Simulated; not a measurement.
# Formation energy of Co_Al in AlN

Co on an Al site (Co_Al) in AlN (F4̄3m), in a supercell of 54 atoms, by r²SCAN. Formation energies are given with chemical potentials of the pure elements. For Al that is the Al-rich limit. Other conditions shift all charge states alike, by an amount that depends on the compounds of Co too. Each straight piece belongs to one charge state, whose charge is the slope; dots mark the transition levels.

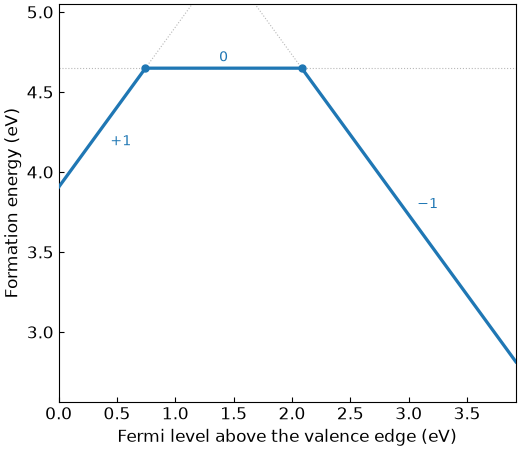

## Questions

1. Where is the level ε(0/−1)?

## Answers

1. 2.08 eV above the valence edge, which is 1.83 eV below the conduction edge.

Charge states from +1 to −2 were run. In charge state −2 carriers would sit in a band of the host, so it is left out. Charged states carry corrections for the periodic images and the potential's zero, of up to 0.42 eV. The gap is 3.92 eV in r²SCAN, as a rule still less than the measured one. The chemical potential of Co is that of the pure element; where a compound with the host's elements holds it more firmly, the true limit is lower, which raises all these energies alike and leaves the levels alone. The host's structure is taken as given; whether AlN has it at room conditions isn't tested.

Values given without a source come from calculations.

Measured cost of this study's runs, whether or not they are used above, all on 4 threads of Arm Neoverse V1, shared host:

| run | level | formula | atoms | charge | k-mesh | cutoff | runs | wall time |
| --- | --- | --- | --- | --- | --- | --- | --- | --- |
| relaxation of atoms | r2SCAN | Al26CoN27 | 54 | -2 to 0 | 1×1×1 | 500 eV | 2 | 77 s to 2.9 min each |
| relaxation of atoms | r2SCAN, spin-polarised | Al26CoN27 | 54 | -2 to +1 | 1×1×1 | 500 eV | 8 | 1.9 to 5.3 min each |
| relaxation of atoms and bands | r2SCAN | AlN | 2 | 0 | 3×3×3 | 500 eV | 1 | 2.4 s |
| SCF, from a saved state | r2SCAN | Al26CoN27 | 54 | -2 to 0 | 2×2×2 | 500 eV | 9 | 45 to 69 s each |
| SCF and fields at the nuclei, from a saved state | r2SCAN, spin-polarised | Al26CoN27 | 54 | -2 to +1 | 2×2×2 | 500 eV | 8 | 2 to 5 min each |
| SCF and bands | r2SCAN | AlN | 2 | 0 | 6×6×6 | 500 eV | 1 | 1.8 s |
| place-levels (post-processing) | r2SCAN | Al26CoN27 | 54 | 0 | – | – | 1 | 1.2 s |

Each time is that of one step. Some steps read the files of earlier runs, which need not all be listed here.
